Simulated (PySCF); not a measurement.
C₄H₈NSi₃ (doublet)

The calculation's input:

```
{"job": {"kind": "epr", "basis": "pcH-1"}, "charge": 0, "multiplicity": 2}
C      3.400195    -1.192611     1.817394
C      3.004845    -0.590162     0.848646
Si     2.304340     0.431018    -0.507308
Si     0.129293    -0.015974    -1.049712
C     -0.404841     1.518253    -1.981490
N     -0.694136     2.463187    -2.562257
C     -0.881324    -0.106048     0.564768
Si    -2.769999     0.002824     0.369613
H      3.764067    -1.739534     2.639299
H      3.383252     0.615580    -1.485003
H     -0.330386    -1.106904    -1.937793
H     -0.626400    -1.040092     1.067778
H     -0.552888     0.690491     1.234607
H     -3.237320    -1.131566    -0.432047
H     -3.391023    -0.051697     1.695209
H     -3.105274     1.262180    -0.293116
```

Launched as:

```sh
OMP_NUM_THREADS=1 python probes_run.py task.json out
```

Geometry: GFN2-xTB.

The calculation used UKS B3LYP, pcH-1 on C H N Si, non-relativistic, mean-field spin-orbit, GIAO in PySCF.

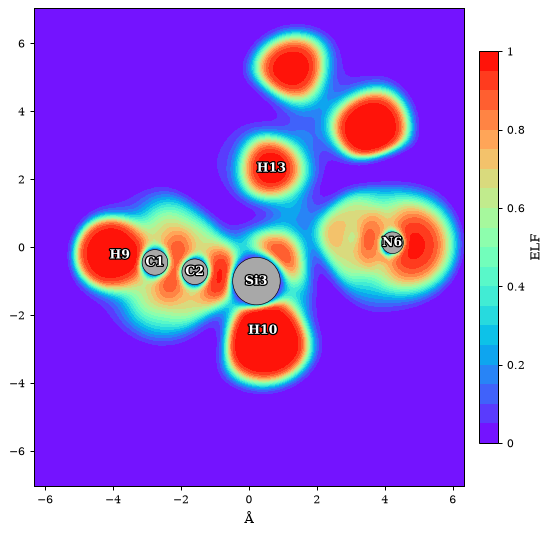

Figure 1. ELF on the plane of atoms C2, Si3 and H10. Grey discs cover the atomic cores.

Q: Describe what can be read from this map.

A: The plane passes through C, Si, N and H nuclei.
C–C (1.21 Å): the ELF peaks at about 0.85 between the atoms; a short, multiple covalent bond.
C–Si (1.84 Å): the ELF peaks at about 0.95 between the atoms; a shared electron pair.
C–H (1.05 Å): the ELF climbs to about 1 towards the hydrogen, as it does in any bond to H; a covalent bond by its length.
Si–H (1.47 Å): the ELF climbs to about 1 towards the hydrogen.
The ELF also peaks beside N6, away from the bonds: non-bonding electrons, paired or unpaired.

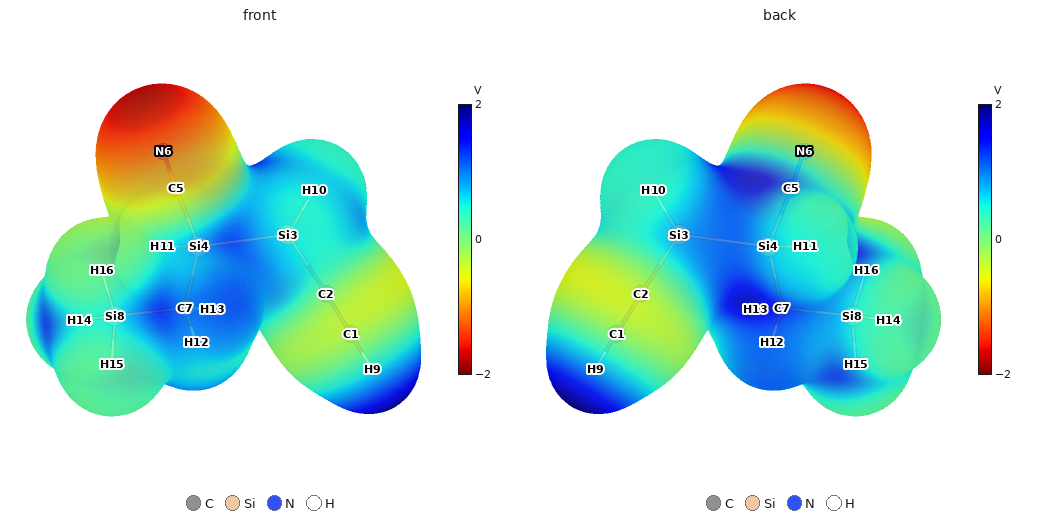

Figure 2. The molecular electrostatic potential painted on the density surface at 0.002 e/bohr³, seen from the front and from behind; the colour scale runs from red (negative) to blue (positive).

Q: Which sites attract a positive test charge, and which a negative one?

A: A positive charge is drawn to the negative regions and a negative charge to the positive ones. The most negative region (about −1.8 V) lies over N6, the most positive (about +1.9 V) over H9. N6 is a likely acceptor of a hydrogen bond.

The PySCF run behind this (16 atoms in its input) needed 2.7 min of wall time on one thread of Arm Neoverse V2, with a peak memory of 1.1 GiB. The host was shared, so the time is rough.
